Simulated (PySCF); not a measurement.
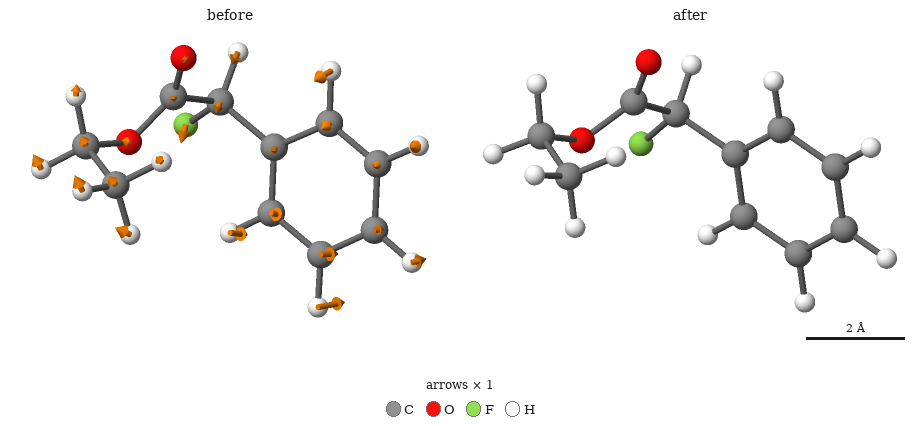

The structure of C₁₀H₁₁FO₂ before (left) and after (right) a relaxation, at one scale. The orange arrows give the displacements, at their true length.

A ball-and-stick model, seen at a tilt.

The start comes from GFN2-xTB. Its atoms were then displaced at random by about 0.01 Å.

Method: PBE0-D3(BJ)/def2-SVP geometry optimisation, gas phase in PySCF 2.14.0, density-fitted response routines. 

### Summarise the run.

After 14 geometry steps the energy has fallen by 25.9 kJ/mol. The largest move after the best rigid fit is that of an H atom, 0.79 Å. Largest moves by element: H 0.79 Å, C 0.51 Å, F 0.41 Å, O 0.18 Å. Some distances before and after: C–C 1.564 → 1.523 Å, C–C 1.355 → 1.392 Å, C–H 1.056 → 1.093 Å, C–H 1.071 → 1.100 Å. Among the angles between lasting bonds that change: O–C–O 129.3° → 125.6°, C–C–C 106.0° → 109.5°, H–C–H 105.4° → 108.8°. Among other motions, torsion angles change about C–C by about 20°.

The PBE0-D3(BJ)/def2-SVP geometry optimisation behind this (24 atoms in its input) took 2.7 min (wall time) on 2 threads of AMD EPYC 9R45, with a peak memory of 1.6 GiB. The host was shared with other jobs.
